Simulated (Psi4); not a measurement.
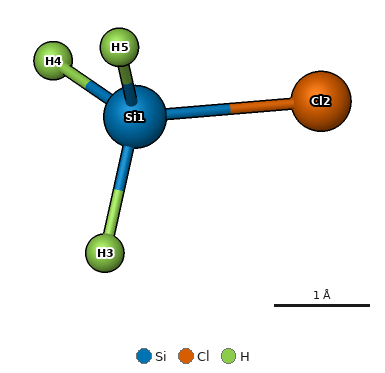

**Figure 1.** The structure as given in the input (ball-and-stick view, seen at a tilt; atoms are numbered from 1 in the order of the input). Bond lengths as drawn: Cl–Si 2.05 Å and H–Si 1.48 Å.

# Energy and gradient calculation, with input and output: SiH3Cl

The run: energy and gradient calculation of SiH3Cl, multiplicity 3. Method and program: revPBE/aug-cc-pVDZ, UKS (Psi4 1.11).

The run did not end well. The geometry is that of the parent species in another charge or spin state. The geometry comes from this level: PBE0-D4/def2-TZVP.

Input file (job.json)
```
{
 "schema_name": "qcschema_input",
 "schema_version": 1,
 "molecule": {
  "schema_name": "qcschema_molecule",
  "schema_version": 2,
  "symbols": ["Si", "Cl", "H", "H", "H"],
  "geometry": [-0.21164933, 0.03514891, -0.05839254, 3.47388353, -0.97037436, 0.62342065, -1.79694057, -0.92275327, 2.03920346, -1.01043656, -1.10681259, -2.48480088, -0.36055974, 2.82589645, -0.19785433],
  "molecular_charge": 0,
  "molecular_multiplicity": 3,
  "fix_symmetry": "c1",
  "fix_com": true,
  "fix_orientation": true
 },
 "driver": "gradient",
 "model": {
  "method": "revpbe",
  "basis": "aug-cc-pVDZ"
 },
 "keywords": {
  "reference": "uks",
  "puream": true,
  "e_convergence": 1e-09,
  "d_convergence": 1e-08,
  "scf_type": "pk",
  "dft_radial_points": 99,
  "dft_spherical_points": 590,
  "maxiter": 100
 }
}
```

Machine: 1 thread of Intel Xeon @ 2.50GHz (Skylake/Cascade Lake), 12 GiB of memory available, shared host.

Command:
```bash
psi4 --qcschema job.json -n 1 --memory 1600MB
```

File result.json
```
{
 "driver": "gradient",
 "model": {
  "method": "revpbe",
  "basis": "aug-cc-pVDZ"
 }
}
```

Outcome

- outcome: stopped at the time limit
- wall time: 2 min
- peak memory: 1 GiB

The run was cut off by its time limit, so the output is incomplete.
